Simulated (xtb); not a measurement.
**Run report: Al2H3F2 (charge −1), optimise+frequencies calculation (part 1 of 2)**

- system: Al2H3F2, charge −1
- method: GFN2-xTB (xtb 6.7.1 later snapshot)

The run did not end well.

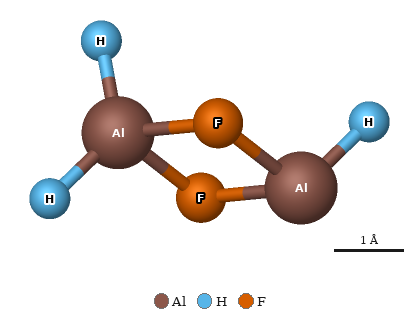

The input geometry (ball-and-stick view, seen at a tilt). Sticks mark near contacts.

The input (struc.xyz)
```
7
(H2Al-mu-F)2
Al    -0.74849000     1.18412000    -0.05294000
H     -2.21388000     1.04980000     0.35924000
H      0.02292000     2.42009000    -0.51418000
F     -0.29251000    -0.23439000    -1.11072000
Al     0.74842000    -1.18420000     0.05302000
H      2.21304000    -1.04580000    -0.36038000
F      0.28947000     0.23257000     1.11073000
```

File .CHRG
```
-1
```

File .UHF
```
0
```

Hardware: 1 thread of Arm Neoverse V2, 128 GiB of memory available, shared host.

Launched with:
```bash
xtb struc.xyz --ohess | tee struc.out
```

What the program printed
```
* xtb version 6.7.1
   ID    Z sym.   atoms
    1   13 Al     1, 5
    2    1 H      2, 3, 6
    3    9 F      4, 7

           -------------------------------------------------
          |                Calculation Setup                |
           -------------------------------------------------

          program call               : xtb struc.xyz --ohess
          coordinate file            : struc.xyz
          omp threads                :                     1

           -------------------------------------------------
          |                 G F N 2 - x T B                 |
           -------------------------------------------------

      * Hamiltonian:
        H0-scaling (s, p, d)           1.850000    2.230000    2.230000
        zeta-weighting                 0.500000
      * Dispersion:
        s8                             2.700000
        a1                             0.520000
        a2                             5.000000
        s9                             5.000000
      * Repulsion:
        kExp                           1.500000    1.000000
        rExp                           1.000000
      * Coulomb:
        alpha                          2.000000
        third order                    shell-resolved
        anisotropic                    true
        a3                             3.000000
        a5                             4.000000
        cn-shift                       1.200000
        cn-exp                         4.000000
        max-rad                        5.000000

          ...................................................
          :                      SETUP                      :
          :.................................................:
          :  # basis functions                  31          :
          :  # atomic orbitals                  29          :
          :  # shells                           13          :
          :  # electrons                        24          :
          :  max. iterations                   250          :
          :  Hamiltonian                  GFN2-xTB          :
          :  restarted?                      false          :
          :  GBSA solvation                  false          :
          :  PC potential                    false          :
          :  electronic temp.          300.0000000     K    :
          :  accuracy                    1.0000000          :
          :  -> integral cutoff          0.2500000E+02      :
          :  -> integral neglect         0.1000000E-07      :
          :  -> SCF convergence          0.1000000E-05 Eh   :
          :  -> wf. convergence          0.1000000E-03 e    :
          :  Broyden damping             0.4000000          :
          :  net charge                         -1          :
          :  unpaired electrons                  0          :
          ...................................................

 iter      E             dE          RMSdq      gap      omega  full diag
   1    -13.2337660 -0.132338E+02  0.203E+01    1.98       0.0  T
   2    -12.4798814  0.753885E+00  0.188E+01    0.01       1.0  T
   3    -13.2922022 -0.812321E+00  0.142E+01    2.50       1.0  T
   4    -13.3716669 -0.794647E-01  0.111E+01    2.54       1.0  T
   5    -13.3622748  0.939212E-02  0.943E+00    2.57       1.0  T
   6    -12.5363730  0.825902E+00  0.199E+01    0.25       1.0  T
   7    -12.5554966 -0.191236E-01  0.194E+01    0.27       1.0  T
   8    -13.3866419 -0.831145E+00  0.500E+00    1.45       1.0  T
   9    -13.3896346 -0.299272E-02  0.502E+00    1.66       1.0  T
  10    -13.3911517 -0.151703E-02  0.501E+00    1.73       1.0  T
  11    -13.3917520 -0.600318E-03  0.490E+00    1.68       1.0  T
  12    -13.3933809 -0.162886E-02  0.475E+00    1.55       1.0  T
  13    -13.3922558  0.112509E-02  0.486E+00    1.63       1.0  T
  14    -13.4008782 -0.862244E-02  0.389E+00    0.95       1.0  T
  15    -13.4045135 -0.363527E-02  0.346E+00    0.65       1.0  T
  16    -13.3979807  0.653278E-02  0.416E+00    1.19       1.0  T
  17    -13.4063430 -0.836233E-02  0.328E+00    0.53       1.0  T
  18    -13.4199451 -0.136021E-01  0.211E+00    0.20       1.0  T
  19    -13.4149417  0.500342E-02  0.250E+00    0.24       1.0  T
  20    -13.4155147 -0.573044E-03  0.245E+00    0.23       1.0  T
  21    -13.3323448  0.831700E-01  0.665E+00    0.06       1.0  T
  22    -13.4056565 -0.733117E-01  0.335E+00    0.56       1.0  T
  23    -12.7911645  0.614492E+00  0.157E+01    0.13       1.0  T
  24    -13.3923692 -0.601205E+00  0.472E+00    1.62       1.0  T
  25    -13.4118273 -0.194581E-01  0.271E+00    0.30       1.0  T
  26    -13.4142941 -0.246679E-02  0.250E+00    0.26       1.0  T
  27    -13.4171949 -0.290083E-02  0.227E+00    0.22       1.0  T
  28    -13.4260152 -0.882026E-02  0.155E+00    0.16       1.0  T
  29    -13.4194777  0.653750E-02  0.209E+00    0.20       1.0  T
  30    -13.4186423  0.835351E-03  0.216E+00    0.21       1.0  T
  31    -13.4300178 -0.113754E-01  0.137E+00    0.13       1.0  T
  32    -13.4147921  0.152257E-01  0.246E+00    0.25       1.0  T
  33    -13.4205855 -0.579345E-02  0.200E+00    0.20       1.0  T
  34    -13.4238194 -0.323389E-02  0.173E+00    0.17       1.0  T
  35    -13.4191027  0.471673E-02  0.212E+00    0.21       1.0  T
  36    -13.4209391 -0.183640E-02  0.196E+00    0.19       1.0  T
  37    -13.4223210 -0.138191E-02  0.184E+00    0.18       1.0  T
  38    -13.4209397  0.138127E-02  0.195E+00    0.19       1.0  T
  39    -13.4247954 -0.385569E-02  0.154E+00    0.17       1.0  T
  40    -13.4296878 -0.489239E-02  0.103E+00    0.11       1.0  T
  41    -13.4295972  0.905903E-04  0.942E-01    0.11       1.0  T
  42    -13.4137324  0.158649E-01  0.275E+00    0.26       1.0  T
  43    -13.4126472  0.108519E-02  0.293E+00    0.27       1.0  T
  44    -12.7629431  0.649704E+00  0.158E+01    0.13       1.0  T
  45    -13.3594304 -0.596487E+00  0.749E+00    2.74       1.0  T
  46    -13.3326509  0.267795E-01  0.944E+00    3.10       1.0  T
  47    -13.3515710 -0.189200E-01  0.809E+00    2.87       1.0  T
  48    -13.3736662 -0.220952E-01  0.639E+00    2.44       1.0  T
  49    -13.4153263 -0.416602E-01  0.240E+00    0.26       1.0  T
  50    -12.5499042  0.865422E+00  0.183E+01    0.42       1.0  T
  51    -13.3656134 -0.815709E+00  0.766E+00    2.38       1.0  T
  52    -12.5638944  0.801719E+00  0.189E+01    0.41       1.0  T
  53    -13.3925141 -0.828620E+00  0.543E+00    1.53       1.0  T
  54    -12.5258141  0.866700E+00  0.193E+01    0.41       1.0  T
  55    -12.4158932  0.109921E+00  0.228E+01    0.41       1.0  T
  56    -12.5600375 -0.144144E+00  0.199E+01    0.40       1.0  T
  57    -12.5208613  0.391762E-01  0.202E+01    0.40       1.0  T
  58    -12.4561376  0.647238E-01  0.219E+01    0.39       1.0  T
  59    -12.4455900  0.105475E-01  0.222E+01    0.40       1.0  T
  60    -12.5765865 -0.130996E+00  0.203E+01    0.40       1.0  T
  61    -12.5206634  0.559231E-01  0.212E+01    0.39       1.0  T
  62    -12.4950646  0.255987E-01  0.218E+01    0.39       1.0  T
  63    -12.5893834 -0.943187E-01  0.199E+01    0.40       1.0  T
  64    -13.4189621 -0.829579E+00  0.814E+00    0.23       1.0  T
  65    -12.5570142  0.861948E+00  0.194E+01    0.38       1.0  T
  66    -13.4083541 -0.851340E+00  0.571E+00    0.45       1.0  T
  67    -12.4966482  0.911706E+00  0.196E+01    0.41       1.0  T
  68    -13.3814302 -0.884782E+00  0.582E+00    2.19       1.0  T
  69    -13.3961928 -0.147625E-01  0.667E+00    1.07       1.0  T
  70    -13.3910661  0.512668E-02  0.845E+00    1.53       1.0  T
  71    -13.3885744  0.249171E-02  0.858E+00    1.78       1.0  T
  72    -13.3802253  0.834905E-02  0.825E+00    2.58       1.0  T
  73    -13.3854587 -0.523339E-02  0.791E+00    2.20       1.0  T
  74    -13.3886317 -0.317299E-02  0.730E+00    1.99       1.0  T
  75    -13.3929367 -0.430502E-02  0.655E+00    1.64       1.0  T
  76    -13.3989038 -0.596710E-02  0.541E+00    1.15       1.0  T
  77    -13.4059551 -0.705127E-02  0.399E+00    0.58       1.0  T
  78    -13.4127161 -0.676096E-02  0.289E+00    0.08       1.0  T
  79    -13.4018383  0.108778E-01  0.466E+00    0.86       1.0  T
  80    -13.4059296 -0.409136E-02  0.362E+00    0.58       1.0  T
  81    -13.4145840 -0.865439E-02  0.251E+00    0.25       1.0  T
  82    -13.4272315 -0.126475E-01  0.111E+00    0.15       1.0  T
  83    -13.4119222  0.153093E-01  0.310E+00    0.28       1.0  T
  84    -13.3306664  0.812558E-01  0.635E+00    0.05       1.0  T
  85    -13.3967953 -0.661289E-01  0.477E+00    1.27       1.0  T
  86    -13.4014867 -0.469133E-02  0.408E+00    0.91       1.0  T
  87    -13.4064377 -0.495100E-02  0.337E+00    0.52       1.0  T
  88    -13.4214298 -0.149921E-01  0.187E+00    0.18       1.0  T
  89    -13.4232691 -0.183938E-02  0.171E+00    0.17       1.0  T
  90    -13.2243078  0.198961E+00  0.894E+00    0.05       1.0  T
  91    -13.3913330 -0.167025E+00  0.512E+00    1.70       1.0  T
  92    -13.4015623 -0.102294E-01  0.405E+00    0.89       1.0  T
  93    -13.4091958 -0.763342E-02  0.303E+00    0.37       1.0  T
  94    -13.0627593  0.346436E+00  0.120E+01    0.07       1.0  T
  95    -13.3831844 -0.320425E+00  0.563E+00    2.21       1.0  T
  96    -13.4001226 -0.169383E-01  0.419E+00    1.00       1.0  T
  97    -13.4072581 -0.713551E-02  0.327E+00    0.47       1.0  T
  98    -13.3028300  0.104428E+00  0.735E+00    0.05       1.0  T
  99    -13.3920482 -0.892182E-01  0.507E+00    1.66       1.0  T
 100    -13.4052603 -0.132120E-01  0.357E+00    0.59       1.0  T
 101    -13.3502058  0.550545E-01  0.596E+00    0.06       1.0  T
 102    -13.3951144 -0.449086E-01  0.483E+00    1.42       1.0  T
 103    -13.4079416 -0.128273E-01  0.321E+00    0.42       1.0  T
 104    -12.7376529  0.670289E+00  0.162E+01    0.14       1.0  T
 105    -13.3723132 -0.634660E+00  0.645E+00    2.58       1.0  T
 106    -13.3973671 -0.250539E-01  0.444E+00    1.24       1.0  T
 107    -13.4052759 -0.790877E-02  0.353E+00    0.62       1.0  T
 108    -13.4303642 -0.250883E-01  0.991E-01    0.12       1.0  T
 109    -13.4088993  0.214648E-01  0.338E+00    0.36       1.0  T
 110    -12.5895477  0.819352E+00  0.177E+01    0.27       1.0  T
 111    -13.3655796 -0.776032E+00  0.701E+00    2.65       1.0  T
 112    -13.3951079 -0.295282E-01  0.465E+00    1.43       1.0  T
 113    -13.4045642 -0.945628E-02  0.365E+00    0.68       1.0  T
 114    -13.4260300 -0.214659E-01  0.133E+00    0.16       1.0  T
 115    -13.4138016  0.122284E-01  0.263E+00    0.08       1.0  T
 116    -13.4049725  0.882910E-02  0.399E+00    0.60       1.0  T
 117    -13.2408677  0.164105E+00  0.879E+00    0.05       1.0  T
 118    -13.3901159 -0.149248E+00  0.520E+00    1.81       1.0  T
 119    -13.4046066 -0.144906E-01  0.367E+00    0.66       1.0  T
 120    -13.4283698 -0.237632E-01  0.107E+00    0.14       1.0  T
 121    -13.4258634  0.250639E-02  0.138E+00    0.15       1.0  T
 122    -12.7169288  0.708935E+00  0.163E+01    0.15       1.0  T
 123    -13.3665151 -0.649586E+00  0.689E+00    2.69       1.0  T
 124    -13.3960645 -0.295494E-01  0.466E+00    1.36       1.0  T
 125    -13.4047353 -0.867075E-02  0.366E+00    0.66       1.0  T
 126    -13.4234120 -0.186767E-01  0.162E+00    0.17       1.0  T
 127    -13.1124901  0.310922E+00  0.111E+01    0.06       1.0  T
 128    -13.3842775 -0.271787E+00  0.564E+00    2.17       1.0  T
 129    -13.4025936 -0.183162E-01  0.395E+00    0.83       1.0  T
 130    -13.4109299 -0.833627E-02  0.285E+00    0.32       1.0  T
 131    -12.8505418  0.560388E+00  0.149E+01    0.11       1.0  T
 132    -13.3739072 -0.523365E+00  0.631E+00    2.56       1.0  T
 133    -13.3985132 -0.246060E-01  0.437E+00    1.17       1.0  T
 134    -13.4065162 -0.800305E-02  0.340E+00    0.53       1.0  T
```

The xtb run behind this (7 atoms in its input) lasted 0.27 s of wall time on one thread of Arm Neoverse V2. The machine was shared with other jobs, which can slow a run.
